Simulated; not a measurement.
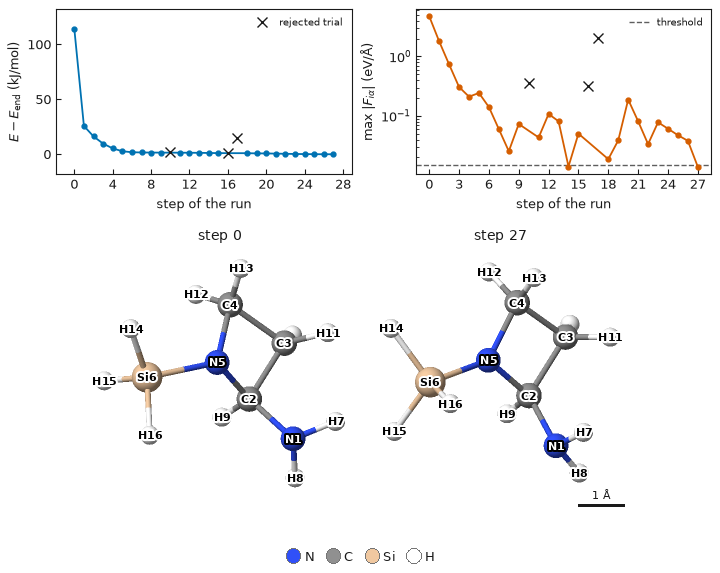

First and last geometry of a relaxation of C$_{3}$H$_{10}$N$_{2}$Si, with the history of the run. A ball-and-stick model, seen from a free direction.

The run was meant to prepare an end point of a later path (inversion) calculation, from a guessed geometry; whether the relaxed structure still is that end point isn't judged here.

Method: RHF/def2-SVP. Settings: no spin polarisation; force threshold 0.015 eV/Å; at most 40 steps.

Question: What do the curves and the structures tell?

Answer: It converged. The energy falls by 114.2 kJ/mol in 24 accepted moves (27 points after the start). Largest force component: 4.7 eV/Å at the start, 0.014 eV/Å at the end. The line search rejected the trial steps at points 10, 16, 17 of the run, counted from 0. The forces were under the threshold at step 14 (counted from 0), but the run went on from there. The atom that moves furthest after the best rigid fit is an H atom (1.25 Å). Largest moves by element: H 1.25 Å, N 0.44 Å, C 0.26 Å, Si 0.13 Å. Some distances before and after: C–N 1.556 → 1.458 Å, H–N 1.053 → 1.004 Å, C–H 1.050 → 1.094 Å, C–C 1.512 → 1.551 Å. Bond angles that change, for instance: N–C–C 105.5° → 121.1°, C–N–Si 122.3° → 134.3°, N–C–H 117.2° → 106.9°. Among other motions, torsion angles change about C–N by about 35°.

```csv
step,"E − E(0), kJ/mol","largest force component, eV/Å",note
0,0.00,4.7434,
1,-88.45,1.7941,
2,-97.97,0.7333,
3,-104.55,0.3060,
4,-108.88,0.2104,
5,-111.48,0.2427,
6,-112.38,0.1405,
7,-112.61,0.0598,
8,-112.69,0.0254,
9,-112.74,0.0730,
10,-112.52,0.3570,rejected
11,-112.81,0.0433,
12,-112.86,0.1076,
13,-112.93,0.0811,
14,-113.05,0.0140,
15,-113.19,0.0502,
16,-112.77,0.3233,rejected
17,-99.06,2.0365,rejected
18,-113.27,0.0187,
19,-113.44,0.0387,
20,-113.48,0.1881,
21,-113.65,0.0811,
22,-113.81,0.0335,
23,-113.97,0.0779,
24,-114.06,0.0608,
25,-114.17,0.0473,
26,-114.21,0.0381,
27,-114.23,0.0139,
```

Run time: the run behind this (16 atoms in its input) took 80 s of wall time on 2 threads of Arm Neoverse V1, with a peak memory of 0.37 GiB. Command: `dft run input.yaml --threads 2 --pin off --max-ram 3072MiB --backend cpu --events-out ev --progress --plain --runs-dir out`. The host was shared with other jobs. The program was a development build.
